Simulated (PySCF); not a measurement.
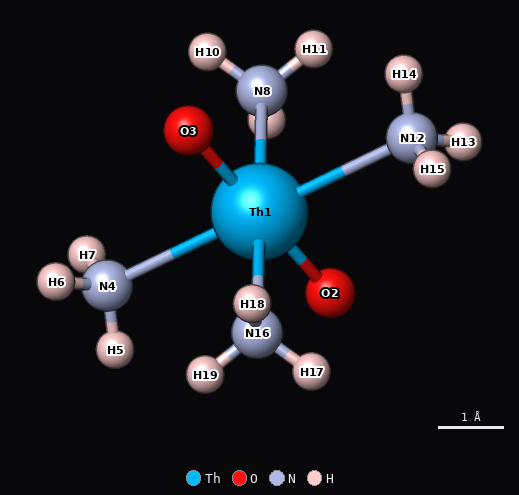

The structure (ball-and-stick view, seen at a tilt; atoms are numbered from 1 in the order of the input). Sticks mark near contacts.

**ThN4H12O2: single-point calculation**

System: ThN4H12O2 (Th(O)2(NH3)4).
Method: RKS TPSS, Th Stuttgart RSC 1997 with ECP60, O def2-SVP, N def2-SVP, H def2-SVP; non-relativistic Hamiltonian with a scalar-relativistic core potential; density fitting (PySCF 2.14.0).

It belongs to a series of runs on one base structure; here: finer grid at the relaxed geometry.

### Input file
```python
mol = gto.M(atom='''
Th    -0.00000     0.00000     0.00000
O     -0.00000    -0.00000     1.98575
O      0.00000    -0.00000    -1.98575
N      2.80895    -0.00682     0.00000
H      3.19736    -0.46853     0.83062
H      3.19736    -0.46853    -0.83062
H      3.19841     0.94321    -0.00000
N      0.00682     2.80895    -0.00000
H      0.46853     3.19736     0.83062
H      0.46853     3.19736    -0.83062
H     -0.94321     3.19841     0.00000
N     -2.80895     0.00682    -0.00000
H     -3.19736     0.46853     0.83062
H     -3.19736     0.46853    -0.83062
H     -3.19841    -0.94321    -0.00000
N     -0.00682    -2.80895     0.00000
H     -0.46853    -3.19736     0.83062
H     -0.46853    -3.19736    -0.83062
H      0.94321    -3.19841     0.00000''',
    basis={'Th': 'Stuttgart RSC 1997', 'O': 'def2-SVP', 'N': 'def2-SVP', 'H': 'def2-SVP'},
    ecp={'Th': 'Stuttgart RSC 1997'},
    charge=0, spin=0)
mf = dft.RKS(mol, xc='TPSS')
mf.grids.atom_grid = (75, 302)  # f atoms: at least (60, 302), unpruned
mf = mf.density_fit()  # Th AutoAux, O def2-universal-JKFIT, N def2-universal-JKFIT, H def2-universal-JKFIT
mf.conv_tol = 1e-09; mf.max_cycle = 55
mf.kernel(dm0)
```

The script is an equivalent of the set-up of the self-consistent field. The run itself was carried out by a driver, which started from the orbitals of the step before it where there was one and computed the further properties.

Run as:
```bash
OMP_NUM_THREADS=4 python <driver script>
```

### Log
```
init E= -784.151704957281
  HOMO = -0.078463334260622  LUMO = -0.0346822488890446  gap/eV = 1.19134
cycle= 1 E= -784.15170498064  delta_E= -2.34e-08  |g|= 0.000344  |ddm|= 0.0488
  HOMO = -0.0784763170062774  LUMO = -0.0346804373637113  gap/eV = 1.19175
cycle= 2 E= -784.151704690986  delta_E= 2.9e-07  |g|= 0.00124  |ddm|= 0.00132
  HOMO = -0.0784609690120099  LUMO = -0.0346814957854704  gap/eV = 1.19130
cycle= 3 E= -784.151705004612  delta_E= -3.14e-07  |g|= 2.65e-05  |ddm|= 0.000891
  HOMO = -0.0784636716885601  LUMO = -0.0346815134494207  gap/eV = 1.19137
cycle= 4 E= -784.15170500465  delta_E= -3.75e-11  |g|= 2.34e-05  |ddm|= 3.62e-05
  HOMO = -0.0784613195028605  LUMO = -0.034681672444588  gap/eV = 1.19130
Extra cycle  E= -784.151705003273  delta_E= 1.38e-09  |g|= 8.61e-05  |ddm|= 7.1e-05
converged SCF energy = -784.151705003273
```

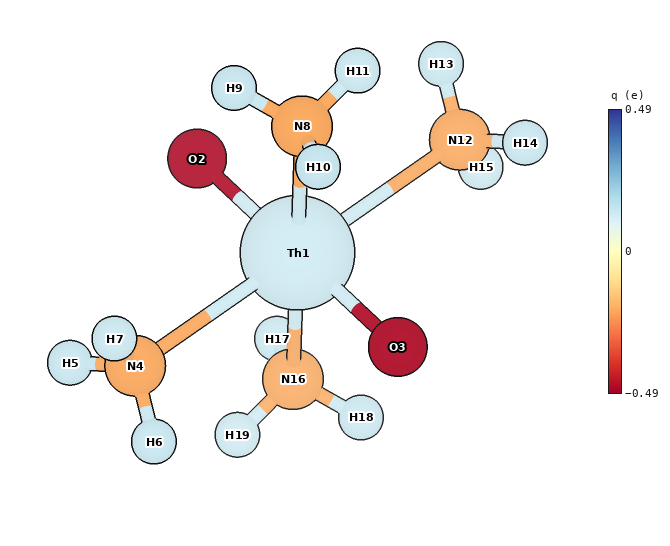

Mulliken charges, as the colour of each atom (ball-and-stick view, seen at a tilt; atoms are numbered from 1 in the order of the input). By element: Th +0.13, O −0.47, N −0.20 and H +0.13 to +0.14 e.

### Summary

| quantity | value |
| --- | --- |
| outcome | converged |
| total energy | −784.151705 hartree |
| HOMO | −2.14 eV |
| LUMO | −0.94 eV |
| largest force (length of the vector) | 0.004 eV/Å |
| dipole moment | 0.00 D |
| hardware | 4 threads of AMD EPYC (Zen 3), 32 GiB of memory available, shared host |
| wall time | 33 s (CPU time 2.2 min) |
| peak memory | 3 GiB |
